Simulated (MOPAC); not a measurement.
Run report: Si2H3ClOF2, frequency calculation (part 1 of 3)

- system: Si2H3ClOF2
- method: PM7, closed shell, dispersion built in (MOPAC 23.2.5)

The geometry was optimised with PM7.

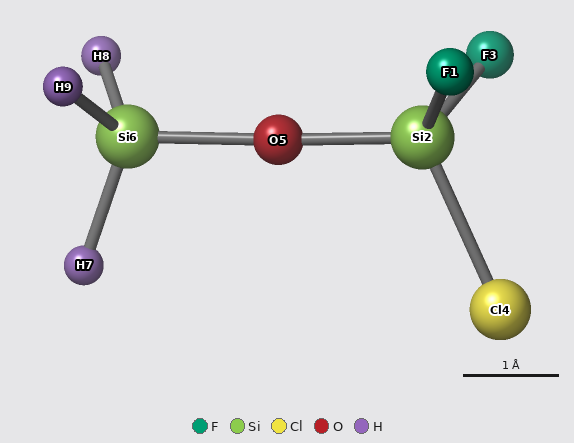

**Figure 1.** The structure as given in the input (ball-and-stick view, seen at a tilt; atoms are numbered from 1 in the order of the input). Bond lengths as drawn: Cl–Si 1.99 Å, F–Si 1.56 Å, H–Si 1.46 Å and O–Si 1.54 to 1.61 Å.

## Input (input.mop)
```
PM7 FORCE THERMO CHARGE=0 AUX(PRECISION=9) THREADS=1
frequencies of ClF2H3OSi2

F     -2.073422 1    -1.417796 1     0.073319 1
Si    -0.907643 1    -0.908763 1    -0.832540 1
F     -0.107391 1    -2.178117 1    -1.265051 1
Cl    -1.680514 1    -0.053525 1    -2.452644 1
O      0.004656 1     0.034453 1    -0.028670 1
Si     0.969347 1     0.976493 1     0.850476 1
H      1.119116 1     2.259953 1     0.175888 1
H      2.274111 1     0.341780 1     0.990954 1
H      0.380202 1     1.180790 1     2.168095 1
```

Run on 1 thread of Intel Xeon (Granite Rapids), 16 GiB of memory available, shared host.

Command:
```bash
mopac input.mop
```

## The program's output
```
MOPAC v23.2.5
PM7 CALCULATION RESULTS

 *  PM7        - The PM7 Hamiltonian to be used
 *
 *
 *
 *                 CHARGE ON SYSTEM = 0
 *
 *
 *
 *  FORCE      - FORCE CALCULATION SPECIFIED
 *  THREADS=1  - MULTI-THREADING NOT USED
 *  AUX        - OUTPUT AUXILIARY INFORMATION
 *  THERMO     - THERMODYNAMIC QUANTITIES TO BE CALCULATED
PM7 FORCE THERMO CHARGE=0 AUX(PRECISION=9) THREADS=1
 frequencies of ClF2H3OSi2

   ATOM   CHEMICAL          X               Y               Z
  NUMBER   SYMBOL      (ANGSTROMS)     (ANGSTROMS)     (ANGSTROMS)

     1       F         -2.07342200  *  -1.41779600  *   0.07331900  *
     2      Si         -0.90764300  *  -0.90876300  *  -0.83254000  *
     3       F         -0.10739100  *  -2.17811700  *  -1.26505100  *
     4      Cl         -1.68051400  *  -0.05352500  *  -2.45264400  *
     5       O          0.00465600  *   0.03445300  *  -0.02867000  *
     6      Si          0.96934700  *   0.97649300  *   0.85047600  *
     7       H          1.11911600  *   2.25995300  *   0.17588800  *
     8       H          2.27411100  *   0.34178000  *   0.99095400  *
     9       H          0.38020200  *   1.18079000  *   2.16809500  *

          CARTESIAN COORDINATES

    NO.       ATOM           X           Y           Z

     1         F         -2.0734     -1.4178      0.0733
     2        Si         -0.9076     -0.9088     -0.8325
     3         F         -0.1074     -2.1781     -1.2651
     4        Cl         -1.6805     -0.0535     -2.4526
     5         O          0.0047      0.0345     -0.0287
     6        Si          0.9693      0.9765      0.8505
     7         H          1.1191      2.2600      0.1759
     8         H          2.2741      0.3418      0.9910
     9         H          0.3802      1.1808      2.1681

           Empirical Formula: H3 O F2 Si2 Cl  =     9 atoms

      MOLECULAR POINT GROUP   :   Cs

      RHF CALCULATION, NO. OF DOUBLY OCCUPIED LEVELS = 19

          HEAT OF FORMATION =    -330.950281 KCALS/MOLE

          CARTESIAN COORDINATE DERIVATIVES

   NUMBER  ATOM         X            Y            Z

     1       F     -0.008147    -0.003327     0.015168
     2      Si      0.011842     0.009833    -0.003068
     3       F      0.011187     0.004540    -0.007724
     4      Cl     -0.016248    -0.009942     0.010718
     5       O     -0.001983     0.001099    -0.000511
     6      Si     -0.011906    -0.011885     0.000933
     7       H      0.009435     0.020054    -0.003848
     8       H     -0.003470    -0.011269    -0.004672
     9       H      0.009288     0.000895    -0.006997

 DIPOLE           X         Y         Z       TOTAL
 POINT-CHG.     1.955    -2.597    -2.114     3.878
 HYBRID        -0.715     0.949     0.099     1.192
 SUM            1.241    -1.648    -2.016     2.884

          GRADIENT NORM =   0.04826

          MOLECULAR WEIGHT =  148.64

          ROTATIONAL CONSTANTS IN CM(-1)

          A =    0.09163934   B =    0.03956172   C =    0.03469383

           PRINCIPAL MOMENTS OF INERTIA IN UNITS OF 10**(-40)*GRAM-CM**2

          A =      305.4665   B =      707.5717   C =      806.8510

          ORIENTATION OF MOLECULE IN FORCE CALCULATION

    NO.       ATOM         X         Y         Z

     1          F      -1.8475    0.3800    0.2958
     2         Si      -0.2859    0.3800    0.2958
     3          F       0.1486    1.8800    0.2958
     4         Cl       0.3557   -0.4748    1.9724
     5          O       0.2363   -0.3145   -0.9743
     6         Si       0.7535   -1.0004   -2.3356
     7          H       1.6750   -2.0790   -2.0006
     8          H       1.4392   -0.0063   -3.1521
     9          H      -0.3840   -1.5380   -3.0718

    FIRST DERIVATIVES WILL BE USED IN THE CALCULATION OF SECOND DERIVATIVES

          ESTIMATED TIME TO COMPLETE CALCULATION =        0.42 SECONDS

    FOR POINT-GROUP Cs   THERE ARE   2 UNIQUE SYMMETRY FUNCTIONS.

 STEP:   1 TIME =     0.02 SECS, INTEGRAL =      0.02 TIME LEFT: 172799.98
 STEP:   2 TIME =     0.01 SECS, INTEGRAL =      0.02 TIME LEFT: 172799.97
 STEP:   3 TIME =     0.01 SECS, INTEGRAL =      0.03 TIME LEFT: 172799.96
 STEP:   4 TIME =     0.01 SECS, INTEGRAL =      0.04 TIME LEFT: 172799.95
 STEP:   5 TIME =     0.01 SECS, INTEGRAL =      0.05 TIME LEFT: 172799.95
 STEP:   6 TIME =     0.01 SECS, INTEGRAL =      0.05 TIME LEFT: 172799.94
 STEP:   7                       INTEGRAL =      0.05 TIME LEFT: 172799.94
 STEP:   8                       INTEGRAL =      0.05 TIME LEFT: 172799.94
 STEP:   9                       INTEGRAL =      0.05 TIME LEFT: 172799.94
 STEP:  10 TIME =     0.01 SECS, INTEGRAL =      0.06 TIME LEFT: 172799.93
 STEP:  11 TIME =     0.01 SECS, INTEGRAL =      0.07 TIME LEFT: 172799.92
 STEP:  12 TIME =     0.01 SECS, INTEGRAL =      0.08 TIME LEFT: 172799.91
 STEP:  13 TIME =     0.01 SECS, INTEGRAL =      0.09 TIME LEFT: 172799.91
 STEP:  14 TIME =     0.01 SECS, INTEGRAL =      0.09 TIME LEFT: 172799.90
 STEP:  15 TIME =     0.01 SECS, INTEGRAL =      0.10 TIME LEFT: 172799.89
 STEP:  16 TIME =     0.01 SECS, INTEGRAL =      0.11 TIME LEFT: 172799.88
 STEP:  17 TIME =     0.01 SECS, INTEGRAL =      0.12 TIME LEFT: 172799.88
 STEP:  18 TIME =     0.01 SECS, INTEGRAL =      0.12 TIME LEFT: 172799.87
 STEP:  19 TIME =     0.01 SECS, INTEGRAL =      0.13 TIME LEFT: 172799.86
 STEP:  20 TIME =     0.01 SECS, INTEGRAL =      0.14 TIME LEFT: 172799.85
 STEP:  21 TIME =     0.01 SECS, INTEGRAL =      0.15 TIME LEFT: 172799.84
 STEP:  22 TIME =     0.01 SECS, INTEGRAL =      0.16 TIME LEFT: 172799.84
 STEP:  23 TIME =     0.01 SECS, INTEGRAL =      0.16 TIME LEFT: 172799.83
 STEP:  24 TIME =     0.01 SECS, INTEGRAL =      0.17 TIME LEFT: 172799.82
 STEP:  25                       INTEGRAL =      0.17 TIME LEFT: 172799.82
 STEP:  26                       INTEGRAL =      0.17 TIME LEFT: 172799.82
 STEP:  27                       INTEGRAL =      0.17 TIME LEFT: 172799.82

(To convert to Hartree/Bohr^2, multiply by (10^(-21) x N x a0^2)/(4.184 x 627.51) =  0.0642)

           FORCE MATRIX IN MILLIDYNES/ANGSTROM

                  F  1      Si  2       F  3      Cl  4       O  5      Si  6
 ------------------------------------------------------------------------------
     F    1   5.740153
    Si    2   5.144901  12.224523
     F    3   0.327087   5.144542   5.740153
    Cl    4   0.352531   2.776970   0.352237   3.497295
     O    5   0.427072   4.362003   0.427686   0.408934   8.986227
    Si    6   0.072106   1.183037   0.072100   0.083100   3.363128   8.996171
     H    7   0.009999   0.033981   0.009600   0.004045   0.255878   2.883001
     H    8   0.008310   0.030893   0.003240   0.012535   0.252516   2.881723
     H    9   0.003209   0.031071   0.008293   0.011549   0.252586   2.882089

                  H  7       H  8       H  9
 ------------------------------------------
     H    7   3.091426
     H    8   0.175524   3.088055
     H    9   0.175423   0.175206   3.088055

          HEAT OF FORMATION =    -330.950281 KCALS/MOLE

          ZERO POINT ENERGY      24.903 KCAL/MOL

           NORMAL COORDINATE ANALYSIS (Total motion = 1 Angstrom)

   Root No.       1         2         3         4         5         6         7         8

                 1 A"      1 A'      2 A"      2 A'      3 A'      3 A"      4 A'      4 A"

                  78.7     140.5     192.0     216.8     252.8     309.4     316.5     429.3

           1    0.0311    0.0387    0.0582    0.0117   -0.0395   -0.0772    0.0386    0.0066
           2   -0.0516   -0.0821   -0.0527    0.1015   -0.1472    0.0597    0.0570    0.0095
           3   -0.0770   -0.0216    0.2041   -0.0912   -0.1129    0.0318   -0.0892   -0.0048
           4    0.0324    0.0401    0.0594    0.0110   -0.0393   -0.0733    0.0354    0.0059
           5    0.0244   -0.0533    0.0446   -0.0146    0.0522   -0.0552   -0.0467    0.0044
           6    0.0000    0.0030    0.0000    0.0374    0.0466    0.0001    0.0484    0.0000
           7   -0.0410    0.0680   -0.0342   -0.1008    0.1524    0.0357   -0.0655    0.0110
           8    0.0442   -0.0599    0.0706    0.0172   -0.0028   -0.0909   -0.0206    0.0036
           9    0.0772   -0.0213   -0.2039   -0.0912   -0.1127   -0.0321   -0.0892    0.0049
          10   -0.0116   -0.0624   -0.1017    0.0300    0.0210    0.0194    0.0339   -0.0070
          11   -0.0089    0.0828   -0.0764   -0.0401   -0.0280    0.0143   -0.0452   -0.0053
          12   -0.0001    0.1127   -0.0001    0.0160   -0.0229    0.0002    0.0984   -0.0000
          13    0.1048    0.0331    0.0897    0.0914   -0.0304    0.1301   -0.1168   -0.0333
          14    0.0789   -0.0438    0.0675   -0.1216    0.0404    0.0983    0.1546   -0.0250
          15    0.0000   -0.0085   -0.0000    0.1273    0.0680   -0.0001   -0.1217   -0.0000
          16   -0.0590   -0.0485    0.0042   -0.0366   -0.0431    0.0067    0.0048    0.0080
          17   -0.0443    0.0645    0.0032    0.0489    0.0572    0.0053   -0.0066    0.0061
          18   -0.0000   -0.0988   -0.0000   -0.0030    0.0869   -0.0001    0.0125   -0.0000
          19   -0.0463   -0.0316    0.0180   -0.0100   -0.0426    0.0678   -0.0224    0.2984
          20   -0.0347    0.0421    0.0136    0.0135    0.0565    0.0512    0.0292    0.2245
          21    0.0001   -0.2067    0.0000   -0.1813    0.0888    0.0002    0.1995    0.0001
          22   -0.1239   -0.0270   -0.0360   -0.0374   -0.0200   -0.0869    0.0271   -0.1803
          23   -0.1277    0.0626   -0.0430    0.0780    0.0360   -0.0696   -0.0555   -0.0130
          24   -0.1656   -0.0714   -0.0955    0.0397    0.0844   -0.1795   -0.0313   -0.1964
          25   -0.1573   -0.0527   -0.0514   -0.0643   -0.0291   -0.0911    0.0460   -0.0627
          26   -0.0837    0.0433   -0.0227    0.0578    0.0292   -0.0643   -0.0413   -0.1697
          27    0.1653   -0.0714    0.0953    0.0393    0.0843    0.1791   -0.0320    0.1959

   Root No.       9        10        11        12        13        14        15        16

                 5 A'      6 A'      5 A"      7 A'      8 A'      9 A'      6 A"      7 A"

                 506.4     661.0     702.9     714.6     833.4     886.3     946.8    1064.8

           1   -0.1071   -0.0079   -0.0003   -0.0025   -0.0071    0.2371   -0.3066   -0.0004
           2   -0.0140   -0.0019    0.0034    0.0006   -0.0004   -0.0054   -0.0014   -0.0048
           3   -0.0031   -0.0144   -0.0004    0.0017   -0.0006   -0.0010   -0.0012    0.0011
           4   -0.0697    0.0058    0.0004   -0.0000    0.0043   -0.1286    0.2693   -0.0015
           5    0.0927   -0.0079    0.0003    0.0001   -0.0059    0.1711    0.2024   -0.0011
           6   -0.0080    0.2092   -0.0001    0.0069    0.0039   -0.0136    0.0002    0.0001
           7    0.0432    0.0040    0.0032    0.0005    0.0019   -0.0609   -0.0865   -0.0047
           8    0.0990    0.0071   -0.0012    0.0026    0.0068   -0.2293   -0.2941    0.0009
           9   -0.0030   -0.0143    0.0001    0.0014   -0.0007   -0.0012    0.0010   -0.0009
          10    0.0449   -0.0272   -0.0017    0.0003   -0.0006    0.0058   -0.0001    0.0026
          11   -0.0598    0.0362   -0.0010   -0.0001    0.0011   -0.0076   -0.0001    0.0018
          12    0.1032   -0.0780    0.0001   -0.0033   -0.0022    0.0131   -0.0000   -0.0000
          13    0.0182   -0.0253    0.0256    0.0145   -0.0025   -0.0300   -0.0088   -0.0028
          14   -0.0242    0.0337    0.0193   -0.0193    0.0033    0.0398   -0.0066   -0.0022
          15   -0.0022    0.0272   -0.0000    0.0188    0.0070    0.0899   -0.0000   -0.0002
          16    0.0428    0.0418   -0.0300   -0.0086    0.0049    0.0191    0.0012   -0.0090
          17   -0.0569   -0.0555   -0.0229    0.0106   -0.0064   -0.0252    0.0010   -0.0065
          18   -0.1042   -0.0901    0.0002   -0.0225   -0.0331   -0.0555   -0.0000   -0.0000
          19    0.0477    0.0573    0.2719   -0.0811   -0.0266    0.0070    0.0053    0.1918
          20   -0.0633   -0.0761    0.2035    0.1088    0.0362   -0.0089    0.0040    0.1442
          21   -0.1482   -0.2134   -0.0015    0.5137    0.2048    0.0241   -0.0001   -0.0003
          22    0.0115    0.0005   -0.0052    0.0114    0.1185    0.0314    0.0130    0.2870
          23   -0.0311   -0.0501    0.1624   -0.1153    0.1638    0.0285   -0.0079   -0.2251
          24   -0.1026   -0.1252    0.2417   -0.1590    0.2998    0.0281   -0.0020   -0.0305
          25    0.0268    0.0482    0.1543    0.1083   -0.1905   -0.0361   -0.0040   -0.1361
          26   -0.0196   -0.0142   -0.0497   -0.0436   -0.0685   -0.0222    0.0146    0.3368
          27   -0.1025   -0.1252   -0.2404   -0.1609    0.2996    0.0280    0.0020    0.0303

   Root No.      17        18        19        20        21

                10 A'     11 A'     12 A'      8 A"     13 A'

                1085.1    1124.5    2303.3    2323.1    2331.5

           1   -0.0124    0.0044    0.0001    0.0001   -0.0000
           2   -0.0017   -0.0015    0.0004    0.0005    0.0008
           3   -0.0043   -0.0031   -0.0001   -0.0000    0.0000
           4    0.0320   -0.0069    0.0001    0.0000   -0.0000
           5   -0.0425    0.0091   -0.0000    0.0000    0.0002
           6   -0.0575    0.0150    0.0000    0.0000    0.0001
           7    0.0049    0.0000    0.0004    0.0005    0.0006
           8    0.0114   -0.0046   -0.0001   -0.0001    0.0001
           9   -0.0043   -0.0031   -0.0000    0.0002    0.0005
          10   -0.0012   -0.0016   -0.0002   -0.0002   -0.0003
          11    0.0016    0.0023   -0.0001   -0.0003   -0.0006
          12    0.0007    0.0020    0.0001   -0.0000   -0.0002
          13   -0.0691    0.0202    0.0005   -0.0005   -0.0002
          14    0.0917   -0.0268   -0.0007   -0.0003    0.0003
          15    0.1724   -0.0484    0.0001   -0.0000   -0.0007
          16    0.0248    0.0105    0.0153   -0.0211   -0.0009
          17   -0.0329   -0.0139   -0.0207   -0.0156    0.0016
          18   -0.0300    0.0104    0.0104   -0.0002   -0.0139
          19    0.0094   -0.0140   -0.4150   -0.0145   -0.0926
          20   -0.0107    0.0192    0.5514   -0.0097    0.1224
          21    0.0174    0.1227   -0.1587   -0.0004   -0.0419
          22   -0.2626   -0.3181    0.0767    0.2220   -0.2034
          23    0.1263    0.2090    0.0833    0.3267   -0.2882
          24   -0.0897   -0.0074   -0.0670   -0.2590    0.2203
          25   -0.0496   -0.1130   -0.1007    0.3827    0.3265
          26    0.2904    0.3646   -0.0496    0.1253    0.1142
          27   -0.0890   -0.0068   -0.0665    0.2644    0.2157

           MASS-WEIGHTED COORDINATE ANALYSIS (NORMAL COORDINATES)

   Root No.       1         2         3         4         5         6         7         8

                 1 A"      1 A'      2 A"      2 A'      3 A'      3 A"      4 A'      4 A"
```

Time and hardware: the MOPAC run behind this (9 atoms in its input) needed 0.2 s on one thread of Intel Xeon 6975P-C (Granite Rapids). The machine was shared with other jobs.
